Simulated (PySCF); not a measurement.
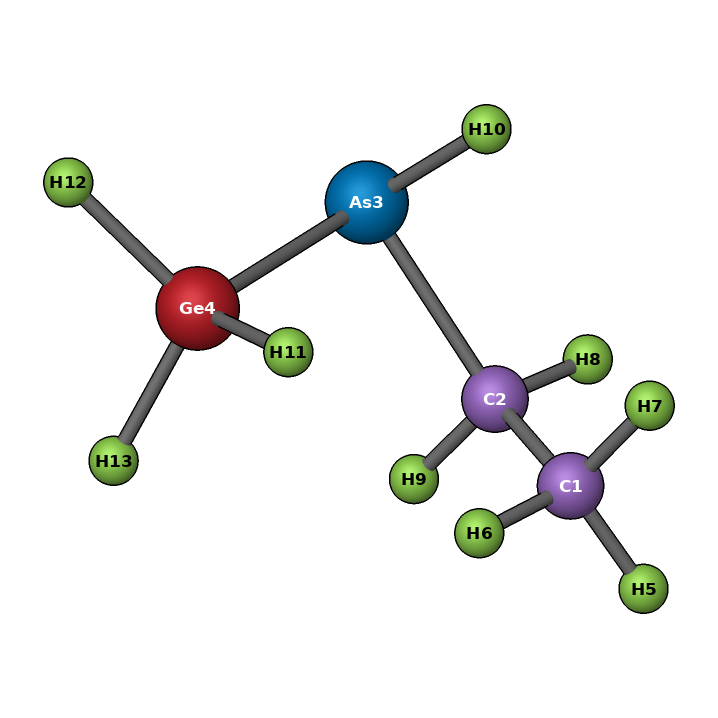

The questions are on isotropic NMR shieldings of the H atoms. The computed structure is the end point of a PBE0-D3(BJ)/def2-SVP optimisation. No frequency run is at hand to confirm it as a minimum. Properties computed with GIAO WP04/pcSseg-1 NMR shielding, non-relativistic, gas phase (PySCF 2.14.0).

Which H atom is the most shielded (lowest chemical shift)?

H7, H9 (30.52 ppm).

Which H atom is the least shielded (highest chemical shift)?

H11 (27.75 ppm).

How wide is the range of H shifts?

2.77 ppm.

Give the isotropic NMR shieldings of the H atoms atom by atom.

```tsv
atom	σ (ppm)
H5	30.07
H6	30.34
H7	30.52
H8	30.10
H9	30.52
H10	29.28
H11	27.75
H12	28.22
H13	28.28
```

The WP04/pcSseg-1 NMR shielding run behind this (13 atoms in its input) took 19 s of wall time on one thread (processor not recorded).
